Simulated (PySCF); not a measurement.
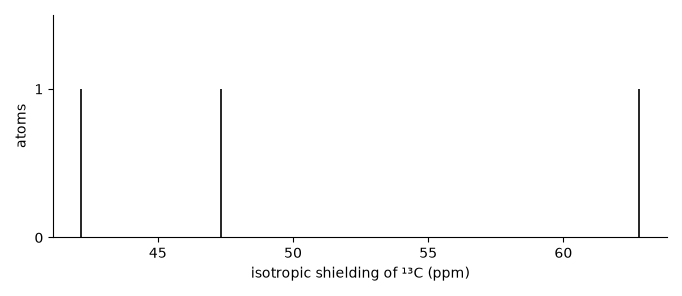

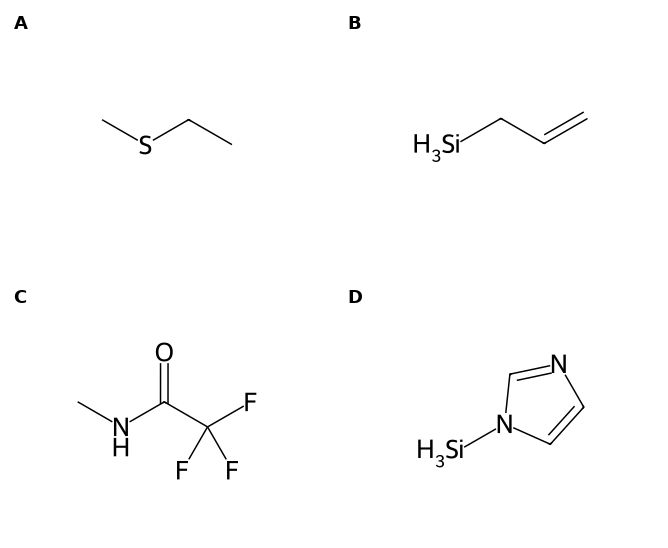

The sticks are computed shieldings of one of the molecules, for one fixed geometry (GFN2-xTB) with near-equal lines merged to their mean. Low shielding means a high chemical shift. Method: GIAO PBE0/pcSseg-1 NMR shielding, non-relativistic, gas phase (PySCF 2.14.0).

Which molecule gives this pattern?

D, `[SiH3]n1ccnc1`. Its 3 C atoms give lines at 42.2, 47.3, 62.8 ppm.

The geometry is semi-empirical. Around Si such bond lengths and angles can be off by a tenth of an ångström or more and by several degrees, and values that hang on the shape move with them.

Timing: 4 timed runs behind this (PBE0/pcSseg-1 NMR shielding; inputs of 12 atoms) took 6.7 to 17 s of wall time each, on one thread (processor not recorded).
